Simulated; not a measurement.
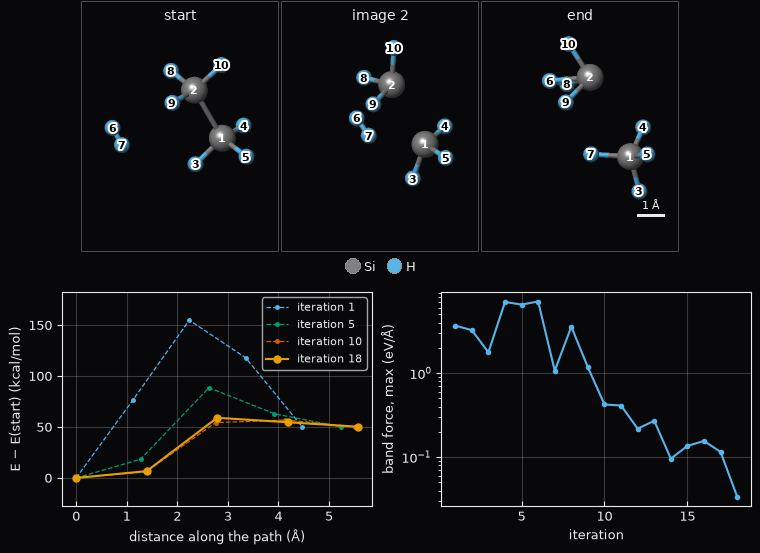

A search for the minimum-energy path of Si2H8, made up of Si2H6 and H$_{2}$ by the nudged elastic band. Images are numbered from 0 (start) to 4 (end). The plot follows the band through its iterations. Style: ball-and-stick. Shown at a tilt.

Computed with RKS B3LYP-D4/def2-mTZVP. Run with 3 movable images; climbing image.

Did the band converge, and can the barrier be trusted?

Answer. The run is converged, with reservations. The band converged in 18 iterations. The largest component of the band force went from 3.7 to 0.034 eV/Å. No image climbed, so unless symmetry puts the highest image on the saddle point, the true maximum along this path can be higher. The largest force component is 0.14 eV/Å at the start and 0.35 eV/Å at the end; unless such forces sit on atoms held in place, that end is no minimum, and the barrier measured from it can be far off. The first iteration put the highest image at 154.9 kcal/mol. Forward barrier 59.0 kcal/mol, backward barrier 8.8 kcal/mol, with image 2 at the top; the reaction energy is +50.3 kcal/mol.

Limits of the set-up: the start holds two separate molecules, 2.9 Å apart at their closest, whose relative position is a soft coordinate.

The run took 66 s on 2 threads of Arm Neoverse V2 (shared host).
